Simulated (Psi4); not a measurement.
# SnF4 (SMILES [F][Sn]([F])([F])[F]) at MP2/def2-TZVPPD (density fitting, core potential, density fitting for correlation, sweep point 5)

Aim: the vertical electron affinity of SnF4 at MP2/def2-TZVPPD (density fitting, core potential, density fitting for correlation, sweep point 5), from 2 runs. The job is set up through a Python script.

The calculation is run with Psi4 1.11.

**1. Starting point**

SnF4: 5 atoms, total charge 0, spin state singlet. SMILES: `[F][Sn]([F])([F])[F]`. The coordinates come from a PBE0-D4/def2-TZVP relaxation.

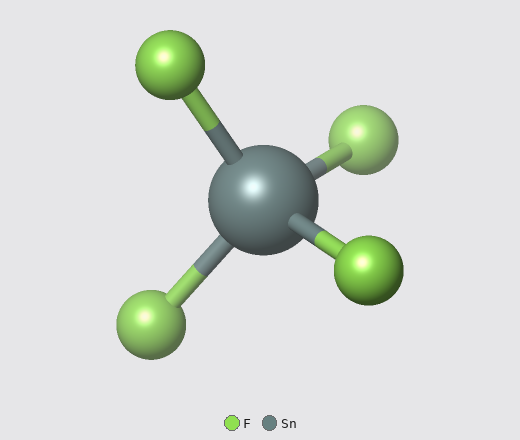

The structure, seen from a chosen angle (fluorine green, tin teal).

**2. The energy at MP2/def2-TZVPPD (density fitting, core potential, density fitting for correlation, sweep point 5)**

Input file f4sn.py:

```python
import psi4

psi4.set_memory('1600 MB')
psi4.set_num_threads(1)
psi4.core.set_output_file('output.dat', False)

mol = psi4.geometry("""
0 1
F      0.24623131    -1.64670734     3.13070927
Sn     0.01870829    -0.02777897    -0.01568473
F     -2.42905396     2.53223301     0.14758761
F     -0.90253320    -2.38823588    -2.49595027
F      3.16056694     1.39121637    -0.84508552
units au
symmetry c1
""")

psi4.set_options({
    'puream': True,
    'scf_type': 'df',
    'num_frozen_docc': 8,
})

e, wfn = psi4.energy("mp2/def2-TZVPPD", molecule=mol, return_wfn=True)
print(f'mp2/def2-TZVPPD energy: {e:.10f} Eh')
for k, v in sorted(psi4.core.scalar_variables().items()):
    print(f'{k:45s} {v:18.10f}')
```

The run is started by

```sh
$ python f4sn.py
```

output.dat:

```text
[...]
    !!!  WARNING: ECP capability is in beta. Please check occupations closely.  !!!
[...]
  Running in c1 symmetry.
[...]
  Nuclear repulsion =  307.301543268567912
[...]
  Multiplicity = 1
[...]
  Nalpha       = 29
  Nbeta        = 29
[...]
    Number of basis functions: 216
[...]
   @DF-RHF iter   1:  -611.23729110731142   -2.63078e+00   3.45615e-03 ADIIS/DIIS
[...]
   @DF-RHF iter  10:  -611.40690375830150   -6.49152e-11   6.79330e-09 DIIS
[...]
    Orbital Energies [Eh]
    ---------------------
    Doubly Occupied:
       1A    -26.313613     2A    -26.313599     3A    -26.313595
       4A    -26.313586     5A     -5.984218     6A     -4.177859
       7A     -4.177858     8A     -4.177852     9A     -1.609646
      10A     -1.609633    11A     -1.609620    12A     -1.599340
      13A     -1.445108    14A     -1.445101    15A     -1.423418
      16A     -1.423402    17A     -1.423401    18A     -0.789878
      19A     -0.705100    20A     -0.705084    21A     -0.705081
      22A     -0.672836    23A     -0.672826    24A     -0.663724
      25A     -0.663719    26A     -0.663711    27A     -0.652879
      28A     -0.652867    29A     -0.652863
[...]
  @DF-RHF Final Energy:  -611.40690375830150
   => Energetics <=
    Nuclear Repulsion Energy =            307.3015432685679116
    One-Electron Energy =               -1546.2940644104805870
    Two-Electron Energy =                 627.5856173836111793
    Total Energy =                       -611.4069037583014961
[...]
 Multipole Moments:
 ------------------------------------------------------------------------------------
     Multipole            Electronic (a.u.)      Nuclear  (a.u.)        Total (a.u.)
 ------------------------------------------------------------------------------------
 L = 1.  Multiply by 2.5417464519 to convert [e a0] to [Debye]
 Dipole X            :         -0.0015310            0.0012755           -0.0002555
 Dipole Y            :          0.0014975           -0.0012756            0.0002218
 Dipole Z            :         -0.0000086            0.0000000           -0.0000086
 Magnitude           :                                                    0.0003385
[...]
```

On the terminal:

```text
mp2/def2-TZVPPD energy: -612.7315268992 Eh
CURRENT CORRELATION ENERGY                         -1.3246231409
CURRENT ENERGY                                   -612.7315268992
CURRENT REFERENCE ENERGY                         -611.4069037583
CUSTOM SCS-MP2 CORRELATION ENERGY                  -1.2623173036
CUSTOM SCS-MP2 TOTAL ENERGY                      -612.6692210619
DD SOLVATION ENERGY                                 0.0000000000
HF KINETIC ENERGY                                 481.0329795911
HF POTENTIAL ENERGY                             -1092.4398833494
HF TOTAL ENERGY                                  -611.4069037583
HF VIRIAL RATIO                                     2.2710290764
MP2 CORRELATION ENERGY                             -1.3246231409
MP2 DOUBLES ENERGY                                 -1.3246231409
MP2 OPPOSITE-SPIN CORRELATION ENERGY               -0.9470495269
MP2 SAME-SPIN CORRELATION ENERGY                   -0.3775736140
MP2 SINGLES ENERGY                                 -0.0000000000
MP2 TOTAL ENERGY                                 -612.7315268992
NUCLEAR REPULSION ENERGY                          307.3015432686
ONE-ELECTRON ENERGY                             -1546.2940644105
PCM POLARIZATION ENERGY                             0.0000000000
PE ENERGY                                           0.0000000000
SCF ITERATION ENERGY                             -611.4069037583
SCF ITERATIONS                                     10.0000000000
SCF TOTAL ENERGY                                 -611.4069037583
SCS-MP2 CORRELATION ENERGY                         -1.2623173036
SCS-MP2 TOTAL ENERGY                             -612.6692210619
TWO-ELECTRON ENERGY                               627.5856173836
```

Wall time 8.7 s (1 thread of Intel Xeon Platinum 8375C at 2.90GHz (Ice Lake), shared host); peak memory 0.44 GiB.

**3. The doublet anion**

Input file job.py:

```python
import psi4

psi4.set_memory('1600 MB')
psi4.set_num_threads(1)
psi4.core.set_output_file('run.log', False)

mol = psi4.geometry("""
-1 2
F      0.24623131    -1.64670734     3.13070927
Sn     0.01870829    -0.02777897    -0.01568473
F     -2.42905396     2.53223301     0.14758761
F     -0.90253320    -2.38823588    -2.49595027
F      3.16056694     1.39121637    -0.84508552
units bohr
symmetry c1
""")

psi4.set_options({
    'basis': 'def2-TZVPPD',
    'reference': 'uhf',
    'puream': True,
    'scf_type': 'df',
    'num_frozen_docc': 8,
    'maxiter': 100,
})

energy_value = psi4.energy("mp2")
print('E =', round(energy_value, 9))
for k, v in sorted(psi4.core.scalar_variables().items()):
    print(f'{k:45s} {v:18.10f}')
```

The run is started by

```sh
$ python job.py
```

run.log:

```text
[...]
    !!!  WARNING: ECP capability is in beta. Please check occupations closely.  !!!
[...]
  Running in c1 symmetry.
[...]
  Nuclear repulsion =  307.301543268567912
[...]
  Multiplicity = 2
[...]
  Nalpha       = 30
  Nbeta        = 29
[...]
    Number of basis functions: 216
[...]
   @DF-UHF iter   1:  -611.17106551317443   -2.56455e+00   4.00863e-03 DIIS/ADIIS
[...]
   @DF-UHF iter  14:  -611.42221806579482   -1.62572e-11   3.61064e-09 DIIS
[...]
   @S^2 Observed:                7.548965340E-01
[...]
    Orbital Energies [Eh]
    ---------------------
    Alpha Occupied:
       1A    -26.078605     2A    -26.078603     3A    -26.078598
       4A    -26.078592     5A     -5.712028     6A     -3.901712
       7A     -3.901712     8A     -3.901707     9A     -1.384315
      10A     -1.384308    11A     -1.384295    12A     -1.379588
      13A     -1.171547    14A     -1.171543    15A     -1.157234
      16A     -1.157223    17A     -1.157223    18A     -0.577482
      19A     -0.490477    20A     -0.490460    21A     -0.490456
      22A     -0.444751    23A     -0.444739    24A     -0.439535
      25A     -0.439525    26A     -0.439523    27A     -0.435134
      28A     -0.435129    29A     -0.435126    30A     -0.033983
    Alpha Virtual:
[...]
  @DF-UHF Final Energy:  -611.42221806579482
   => Energetics <=
    Nuclear Repulsion Energy =            307.3015432685679116
    One-Electron Energy =               -1560.4126816840530410
    Two-Electron Energy =                 641.6889203496903065
    Total Energy =                       -611.4222180657948229
  UHF NO Occupations:
  HONO-2 :   28  A 1.9993384
  HONO-1 :   29  A 1.9993382
  HONO-0 :   30  A 1.0000000
  LUNO+0 :   31  A 0.0006618
  LUNO+1 :   32  A 0.0006616
[...]
 Multipole Moments:
 ------------------------------------------------------------------------------------
     Multipole            Electronic (a.u.)      Nuclear  (a.u.)        Total (a.u.)
 ------------------------------------------------------------------------------------
 L = 1.  Multiply by 2.5417464519 to convert [e a0] to [Debye]
 Dipole X            :         -0.0013701            0.0012755           -0.0000945
 Dipole Y            :          0.0012010           -0.0012756           -0.0000747
 Dipole Z            :         -0.0000425            0.0000000           -0.0000425
 Magnitude           :                                                    0.0001277
[...]
```

Standard output:

```text
E = -612.784114317
CURRENT CORRELATION ENERGY                         -1.3618962511
CURRENT ENERGY                                   -612.7841143169
CURRENT REFERENCE ENERGY                         -611.4222180658
CUSTOM SCS-MP2 CORRELATION ENERGY                  -1.2915956464
CUSTOM SCS-MP2 TOTAL ENERGY                      -612.7138137122
DD SOLVATION ENERGY                                 0.0000000000
HF KINETIC ENERGY                                 481.5719673913
HF POTENTIAL ENERGY                             -1092.9941854571
HF TOTAL ENERGY                                  -611.4222180658
HF VIRIAL RATIO                                     2.2696383084
MP2 CORRELATION ENERGY                             -1.3618962511
MP2 DOUBLES ENERGY                                 -1.3618962511
MP2 OPPOSITE-SPIN CORRELATION ENERGY               -0.9664964185
MP2 SAME-SPIN CORRELATION ENERGY                   -0.3953998326
MP2 SINGLES ENERGY                                 -0.0000000000
MP2 TOTAL ENERGY                                 -612.7841143169
NUCLEAR REPULSION ENERGY                          307.3015432686
ONE-ELECTRON ENERGY                             -1560.4126816841
PCM POLARIZATION ENERGY                             0.0000000000
PE ENERGY                                           0.0000000000
SCF ITERATION ENERGY                             -611.4222180658
SCF ITERATIONS                                     14.0000000000
SCF TOTAL ENERGY                                 -611.4222180658
SCS-MP2 CORRELATION ENERGY                         -1.2915956464
SCS-MP2 TOTAL ENERGY                             -612.7138137122
TWO-ELECTRON ENERGY                               641.6889203497
```

It took 13 s on 1 thread of Intel Xeon Platinum 8375C at 2.90GHz (Ice Lake), shared host; peak memory 0.44 GiB.

**4. What came out**

Level: MP2/def2-TZVPPD (density fitting, core potential, density fitting for correlation, sweep point 5), 8 core orbitals frozen.

```
                                                                 quantity          value
                                               singlet SnF4: total energy  -612.73153 Eh
                        singlet SnF4: HOMO energy (Hartree–Fock orbitals)      -17.77 eV
                        singlet SnF4: LUMO energy (Hartree–Fock orbitals)       -0.02 eV
                      singlet SnF4: HOMO–LUMO gap (Hartree–Fock orbitals)       17.74 eV
                singlet SnF4: correlation energy (8 core orbitals frozen)    -1324.6 mEh
                                              doublet anion: total energy  -612.78411 Eh
doublet anion: HOMO energy (Hartree–Fock orbitals) (highest over α and β)       -0.92 eV
 doublet anion: LUMO energy (Hartree–Fock orbitals) (lowest over α and β)        4.84 eV
               doublet anion: correlation energy (8 core orbitals frozen)    -1361.9 mEh
                         doublet anion: ⟨S²⟩ of the reference determinant          0.755
                        vertical electron affinity (to the doublet anion)       1.431 eV
```

At fixed nuclei the extra electron is bound by 1.43 eV (33 kcal/mol).
